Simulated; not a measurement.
## Run report: SiH2BrOF3, geometry relaxation (part 2 of 2)

The same run, continued: SiH2BrOF3; RKS B3LYP-D4/def2-SVP. The input holds or restrains some coordinates. It belongs to a series of runs on one base structure; here: pulled along the bonds that form and break, towards end A.

Geometry of the input (Å):
```
Si -0.5089  -0.3284  -0.5526
Br 2.0987  -0.9625  -0.2666
F  -0.7887  -1.8016  -1.0463
F  -0.1583  0.7507  -1.6491
F  -1.9811  0.0780  -0.1257
H  1.3426  0.2731  1.0983
O  0.1056  0.5300  1.2211
H  -0.1099  1.4606  1.3208
```

Trajectory as extended XYZ, continued:
```
8
Properties=species:S:1:pos:R:3:forces:R:3 step=5 energy=-88141.95925
Si   -0.3895   -0.5729   -0.9466    0.0617   0.7096   1.9388
Br    1.8037   -1.1027   -0.5495   -1.0570   0.2071   0.0555
F    -0.9752   -2.0154   -1.2955   -0.0400   0.0180  -0.8204
F    -0.1740    0.7449   -1.8331   -0.1177  -0.3851  -0.7555
F    -1.6382   -0.0036   -0.0415    1.0574  -0.5780  -0.3636
H     1.2001    0.6901    1.5264    0.0312   0.2096   0.0192
O     0.2599    0.7066    1.7518   -0.3460   0.4983  -0.4163
H    -0.0869    1.5528    1.3880    0.4104  -0.6795   0.3423
8
Properties=species:S:1:pos:R:3:forces:R:3 step=6 energy=-88142.20873
Si   -0.4119   -0.6040   -0.9663    0.2900   0.1531   1.5163
Br    1.7441   -1.1524   -0.4508   -1.0493   0.2035  -0.0873
F    -0.9797   -2.0097   -1.4895    0.0948   0.3379  -0.6385
F    -0.2203    0.7174   -1.8523   -0.0976  -0.3966  -0.5520
F    -1.6348   -0.1362   -0.0076    0.6923  -0.3659  -0.2023
H     1.2341    0.7539    1.5513   -0.3287   0.0729   0.1143
O     0.2705    0.7501    1.6989    0.1389   0.8652  -0.3500
H    -0.0020    1.6808    1.5161    0.2596  -0.8701   0.1994
8
Properties=species:S:1:pos:R:3:forces:R:3 step=7 energy=-88142.40902
Si   -0.4278   -0.6225   -0.9606    0.4640  -0.6861   0.5926
Br    1.6927   -1.1894   -0.3499   -1.0833   0.1571  -0.2489
F    -0.9943   -1.9646   -1.6782    0.3441   0.8825  -0.0154
F    -0.2626    0.6781   -1.8802   -0.0829  -0.2703  -0.2397
F    -1.6024   -0.2414    0.0647    0.3205  -0.2321  -0.0941
H     1.2659    0.8166    1.5835   -0.5187  -0.0562   0.1142
O     0.2915    0.7875    1.6744    0.3856   1.1986  -0.2912
H     0.0370    1.7356    1.5462    0.1707  -0.9935   0.1824
8
Properties=species:S:1:pos:R:3:forces:R:3 step=8 energy=-88142.54842
Si   -0.4394   -0.6556   -0.9515    0.4775  -0.6118   0.5300
Br    1.6319   -1.2848   -0.2557   -1.0344   0.1960  -0.3527
F    -0.9617   -1.8895   -1.8597    0.2552   0.6522   0.1349
F    -0.2986    0.6997   -1.7913   -0.0124  -0.1876  -0.0639
F    -1.6067   -0.4312    0.1244    0.3116  -0.1822  -0.1873
H     1.2638    0.8293    1.5644   -0.3239   0.0136   0.0552
O     0.2919    0.8848    1.6034    0.2826   0.6433  -0.1532
H     0.1189    1.8472    1.5659    0.0437  -0.5235   0.0369
8
Properties=species:S:1:pos:R:3:forces:R:3 step=9 energy=-88142.64010
Si   -0.4475   -0.6877   -0.9232    0.6841  -0.4214   0.5549
Br    1.5786   -1.3962   -0.1776   -0.9900   0.2435  -0.4044
F    -0.9294   -1.7741   -2.0095    0.1245   0.3252   0.1643
F    -0.2998    0.7339   -1.6405   -0.0078  -0.0917   0.0296
F    -1.6012   -0.6205    0.1832    0.2062  -0.1168  -0.2249
H     1.2466    0.8418    1.4962   -0.1432   0.0868   0.0468
O     0.2863    0.9701    1.5470    0.0785   0.1305  -0.1502
H     0.1664    1.9326    1.5243    0.0477  -0.1561  -0.0161
8
Properties=species:S:1:pos:R:3:forces:R:3 step=10 energy=-88142.67967
Si   -0.4550   -0.7051   -0.8825    0.7900  -0.3600   0.4877
Br    1.5457   -1.4692   -0.1246   -0.9757   0.2651  -0.4257
F    -0.8909   -1.6645   -2.0998    0.1088   0.2903   0.2494
F    -0.2961    0.7843   -1.4470   -0.0366  -0.1325   0.0065
F    -1.6258   -0.7715    0.2029    0.1645  -0.0613  -0.1883
H     1.2399    0.8470    1.4434   -0.1140   0.0774   0.0455
O     0.2892    1.0131    1.5397    0.0126   0.2111  -0.1926
H     0.1930    1.9659    1.3678    0.0504  -0.2900   0.0175
8
Properties=species:S:1:pos:R:3:forces:R:3 step=11 energy=-88142.67168 accepted=F
Si   -0.4506   -0.7021   -0.8434    0.6483  -0.4231   0.3228
Br    1.5361   -1.5314   -0.1123   -0.9718   0.4415  -0.3748
F    -0.8362   -1.5746   -2.1444    0.0915   0.3500   0.3483
F    -0.3389    0.8337   -1.2971    0.0249  -0.3057   0.0260
F    -1.6306   -0.8978    0.2184    0.2278   0.0174  -0.2112
H     1.1890    0.7891    1.4378   -0.4037   0.1668   0.1157
O     0.2613    1.0767    1.5482    0.4088   0.9606  -0.6425
H     0.2699    2.0063    1.1928   -0.0260  -1.2076   0.4156
8
Properties=species:S:1:pos:R:3:forces:R:3 step=12 energy=-88142.69344
Si   -0.4590   -0.7101   -0.8613    0.9244  -0.3042   0.4679
Br    1.5385   -1.4885   -0.1082   -0.9834   0.2866  -0.4164
F    -0.8683   -1.6104   -2.1249    0.0635   0.1303   0.1171
F    -0.3124    0.7994   -1.3679   -0.0103  -0.0401  -0.0115
F    -1.6406   -0.8385    0.1999    0.0678  -0.0430  -0.0354
H     1.2307    0.8363    1.4429   -0.0432   0.0336   0.0453
O     0.2883    1.0381    1.5409   -0.0289   0.2452  -0.2187
H     0.2228    1.9735    1.2786    0.0101  -0.3085   0.0516
8
Properties=species:S:1:pos:R:3:forces:R:3 step=13 energy=-88142.70191
Si   -0.4583   -0.7022   -0.8477    1.0033  -0.3393   0.5225
Br    1.5378   -1.4967   -0.1064   -0.9700   0.3249  -0.4098
F    -0.8579   -1.5714   -2.1320    0.0163   0.0596   0.0302
F    -0.3212    0.8169   -1.3257   -0.0100   0.0027   0.0035
F    -1.6299   -0.8727    0.2165    0.0162  -0.0121  -0.0240
H     1.2128    0.8124    1.4656   -0.0642   0.0683   0.0385
O     0.2791    1.0585    1.5483   -0.0201   0.0167  -0.1822
H     0.2374    1.9552    1.1814    0.0285  -0.1208   0.0214
8
Properties=species:S:1:pos:R:3:forces:R:3 step=14 energy=-88142.70044 accepted=F
Si   -0.4581   -0.7066   -0.8234    1.0239  -0.2402   0.4805
Br    1.5485   -1.5066   -0.1148   -0.9944   0.3526  -0.3697
F    -0.8461   -1.5087   -2.1518    0.0018  -0.0047   0.0068
F    -0.3341    0.8343   -1.2352   -0.0255  -0.0239  -0.0240
F    -1.6233   -0.9466    0.2338    0.0234  -0.0031  -0.0169
H     1.1613    0.7619    1.5046   -0.3729   0.2440   0.0323
O     0.2505    1.1126    1.5396    0.3237   0.2830  -0.4118
H     0.3014    1.9596    1.0471    0.0201  -0.6077   0.3027
8
Properties=species:S:1:pos:R:3:forces:R:3 step=15 energy=-88142.70555
Si   -0.4585   -0.6997   -0.8348    1.0244  -0.3302   0.4964
Br    1.5401   -1.4997   -0.1057   -0.9752   0.3431  -0.3928
F    -0.8482   -1.5428   -2.1378    0.0000   0.0243   0.0022
F    -0.3291    0.8281   -1.2886   -0.0071   0.0096   0.0161
F    -1.6307   -0.8995    0.2227    0.0094  -0.0023  -0.0051
H     1.1983    0.7970    1.4799   -0.0459   0.0588   0.0421
O     0.2732    1.0758    1.5532   -0.0248   0.0846  -0.2345
H     0.2550    1.9407    1.1109    0.0193  -0.1879   0.0756
8
Properties=species:S:1:pos:R:3:forces:R:3 step=16 energy=-88142.70837
Si   -0.4569   -0.6993   -0.8274    0.9945  -0.3022   0.5070
Br    1.5441   -1.4980   -0.1042   -0.9774   0.3482  -0.4030
F    -0.8472   -1.5170   -2.1461    0.0187   0.0140   0.0057
F    -0.3396    0.8383   -1.2525    0.0023  -0.0051  -0.0061
F    -1.6231   -0.9272    0.2309    0.0047  -0.0037  -0.0066
H     1.1772    0.7782    1.5062   -0.0955   0.0795   0.0445
O     0.2621    1.0971    1.5489    0.0466   0.0769  -0.2501
H     0.2835    1.9278    1.0441    0.0061  -0.2075   0.1086
8
Properties=species:S:1:pos:R:3:forces:R:3 step=17 energy=-88142.70900
Si   -0.4603   -0.6888   -0.8197    0.9963  -0.3768   0.4993
Br    1.5462   -1.4813   -0.1051   -0.9717   0.3625  -0.3883
F    -0.8336   -1.5047   -2.1441   -0.0024   0.0254  -0.0090
F    -0.3626    0.8526   -1.2358    0.0141   0.0150   0.0045
F    -1.6263   -0.9395    0.2337    0.0128   0.0134  -0.0058
H     1.1676    0.7631    1.5475   -0.1171   0.0972   0.0293
O     0.2614    1.1105    1.5537    0.0552   0.0863  -0.3062
H     0.3075    1.8879    0.9697    0.0129  -0.2230   0.1763
8
Properties=species:S:1:pos:R:3:forces:R:3 step=18 energy=-88142.71063
Si   -0.4630   -0.6938   -0.8209    1.0273  -0.2773   0.4788
Br    1.5521   -1.4686   -0.1104   -0.9820   0.3347  -0.3885
F    -0.8387   -1.5041   -2.1478    0.0017   0.0022   0.0010
F    -0.3683    0.8490   -1.2341    0.0007  -0.0071  -0.0050
F    -1.6230   -0.9491    0.2373   -0.0003  -0.0043   0.0015
H     1.1477    0.7515    1.5674   -0.0466   0.0540   0.0385
O     0.2525    1.1214    1.5424   -0.0008  -0.1050  -0.1272
H     0.3408    1.8936    0.9659    0.0001   0.0028   0.0008
```

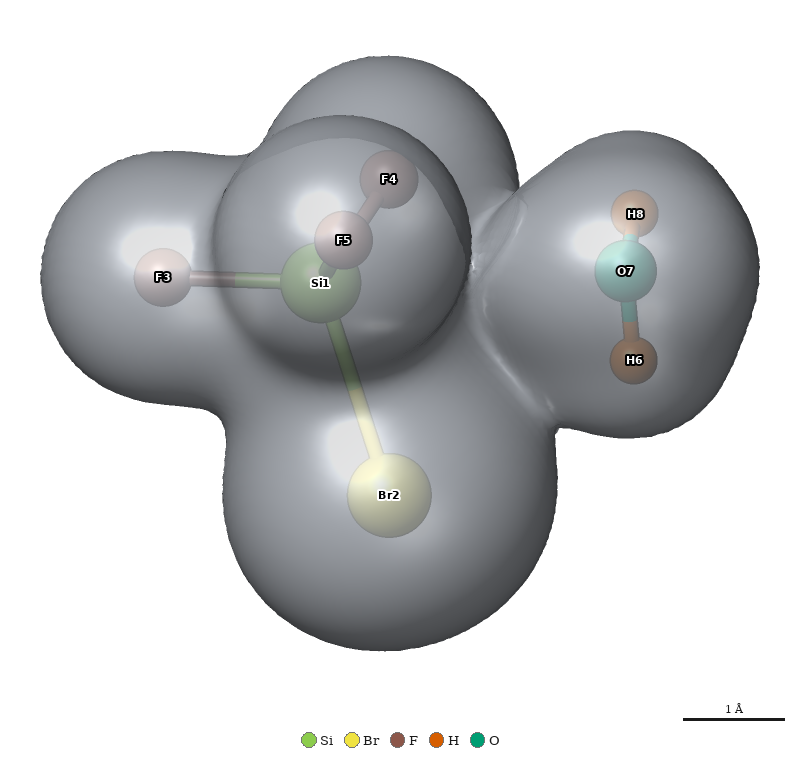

Isosurface of the electron density at 0.06 e/Å³ (grey), seen face on. At this value the surface is in one piece. On the grid the lowest density along these lines, outside the cores, is 0.07 e/Å³ (Si···O, 3.06 Å), 0.92 e/Å³ (Si–F, 1.59 Å), 0.58 e/Å³ (Si–Br, 2.27 Å) and 2.4 e/Å³ (O–H, 0.97 Å).

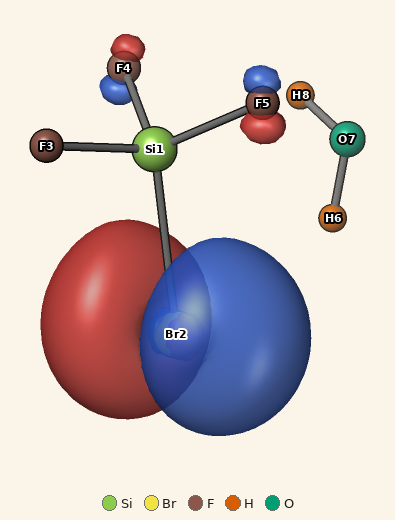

One frontier orbital at ±0.15 Å⁻³ᐟ² (red and blue are the two phases), seen at an oblique angle. The HOMO−1, at −8.96 eV.

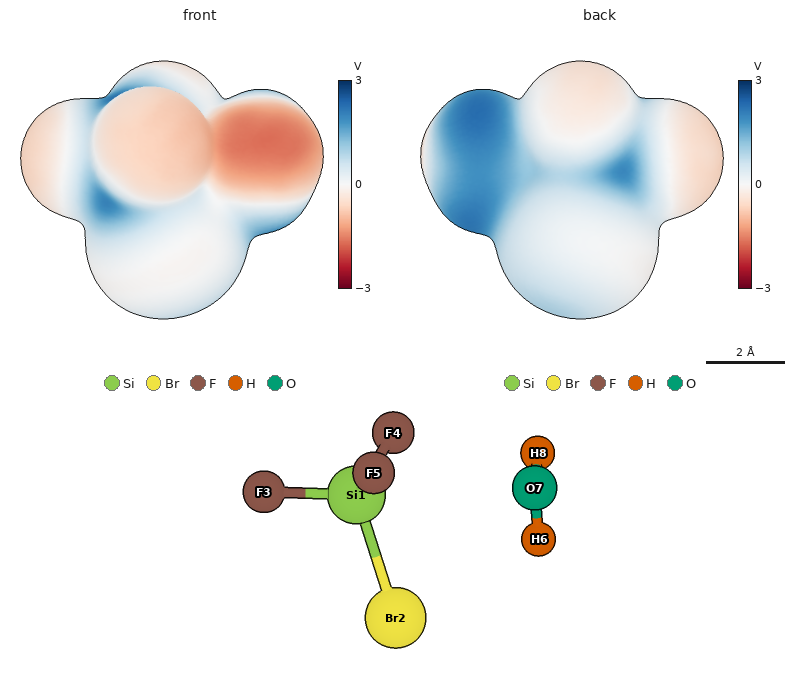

The molecular electrostatic potential painted on the density surface at 0.002 e/bohr³, seen at a tilt and from behind; red is negative and blue positive. The bare structure is drawn below in the same view. A positive charge is drawn to the negative regions and a negative charge to the positive ones.

Summary:

```tsv
quantity	value
outcome	converged under the restraints of the input
total energy	−88142.7109 eV
mean-field energy	−88142.3863 eV
largest force (length of the vector) at the end, held atoms and coordinates included	1.167 eV/Å
wall time	34 s (CPU time 65 s)
peak memory	0.33 GiB
```

Hardware used: 2 threads of Intel Xeon Platinum 8581C (Emerald Rapids). The host was shared, and the program was a development build.
